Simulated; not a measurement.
# Br3H2NSi: what the fields show

| atom | x (Å) | y (Å) | z (Å) |
| --- | --- | --- | --- |
| Br | -3.1871 | 0.4824 | -2.8077 |
| Br | -2.9895 | 1.0226 | 0.7128 |
| Br | -0.0322 | 0.0542 | -1.1970 |
| N | -2.4848 | -1.8488 | -0.5419 |
| Si | -2.2087 | -0.2206 | -0.9378 |
| H | -2.0055 | -2.5875 | -1.0446 |
| H | -3.3805 | -2.1419 | -0.1677 |

Geometry: PBE0-D4/def2-SVP.

Method: isolated molecule in a Gaussian basis; Kohn-Sham density functional theory, functional PBE0.

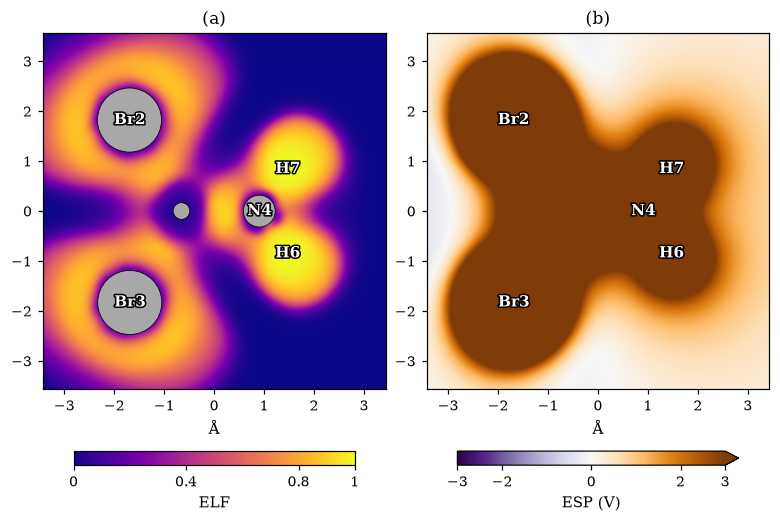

Figure 1. (a) electron localisation function; (b) molecular electrostatic potential on the plane of atoms H6, N4 and H7. Grey discs cover the atomic cores in the ELF map.

Question: What do the fields say about this system?

Answer: The plane passes through Br, N and H nuclei. N–H (1.01 Å): the ELF climbs to about 1 towards the hydrogen, as it does in any bond to H; a covalent bond by its length. The ELF also peaks beside Br3 and Br2, away from the bonds: lone-pair regions. In this plane, outside the dense part of the molecule, the potential is most negative (−0.3 V) near Br2 and Br3.

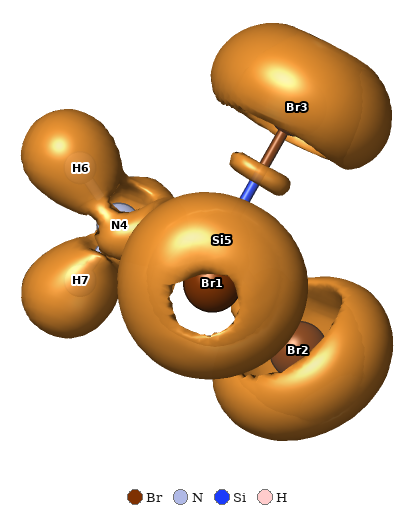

Figure 2. Isosurface of the electron localisation function at 0.8 (orange), seen at a tilt. Only the valence region is drawn (cores and ρ < 0.01 e/Å³ removed).

Question: Identify the bonds, lone pairs and shells in this picture.

Answer: The ELF exceeds this value in three regions between bonded Br–Si atoms (shared pairs), three rings or bowls of non-bonding electrons around Br and one joined region spread over several atoms (H, N), in which their bonds and any lone pairs are merged.


Si–N (1.70 Å): the ELF peaks at about 0.90 between the atoms; a polar covalent bond. Si–Br (2.21 Å): the ELF peaks at about 0.90 between the atoms (a polar covalent bond).

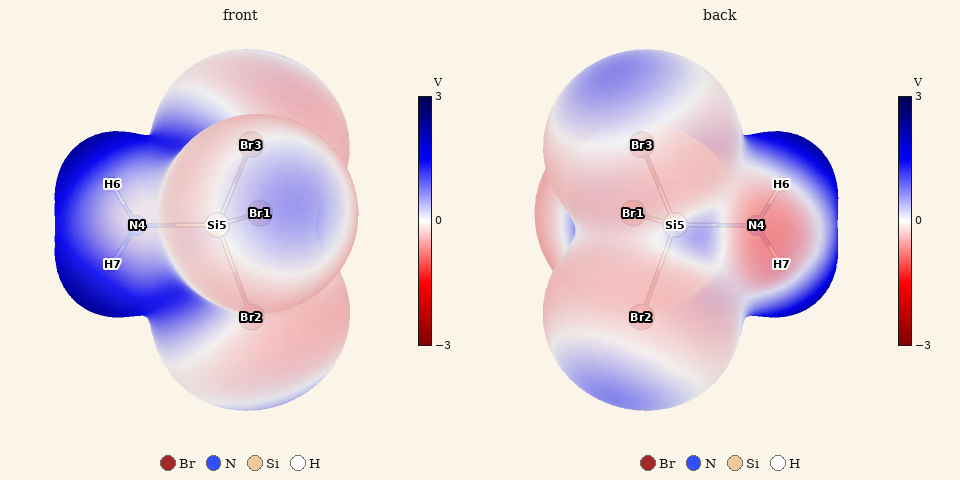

Figure 3. The electrostatic potential painted on the density surface at 0.002 e/bohr³, seen from the front and from behind; red is negative and blue positive.

Question: Where is the surface potential most negative and most positive?

Answer: The most negative region (about −0.7 V) lies over N4, the most positive (about +2.3 V) over H6 and H7. Br1 shows a σ-hole: about +0.6 V at the tip opposite its bond, against about −0.3 V on its flanks. Br2 shows a σ-hole: about +0.7 V at the tip opposite its bond, against about −0.3 V on its flanks. Br3 shows a σ-hole: about +0.7 V at the tip opposite its bond, against about −0.3 V on its flanks.

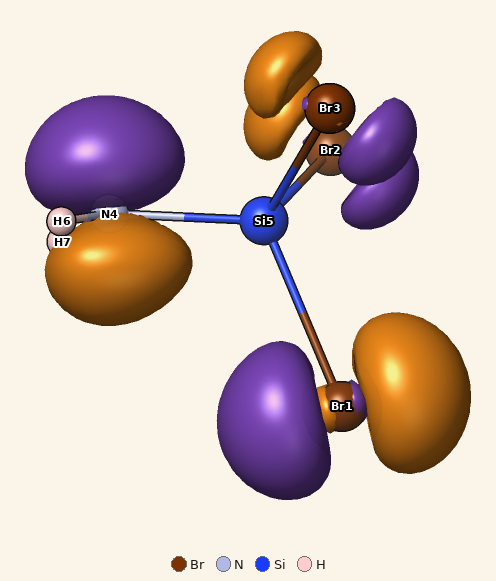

Figure 4. One frontier orbital at ±0.15 Å⁻³ᐟ² (orange and purple are the two phases), seen from one side.

Question: Which orbital is it: HOMO or LUMO?

Answer: The HOMO, at −8.18 eV. By Hirshfeld shares it lies mainly on N4 (about 35 %), Br1 (about 35 %), Br2 (about 10 %) and Br3 (about 10 %); largely a combination of lone pairs on N4, Br1, Br2 and Br3.

Timing: the run behind this (7 atoms in its input) took 11 s of wall time on 2 threads of Arm Neoverse V1. Launch command: `dft run input.yaml --threads 2 --pin off --max-ram 6090MiB --events-out events.jsonl --progress --plain --runs-dir runs`. The host was shared, so the time is rough. The program was a development build.
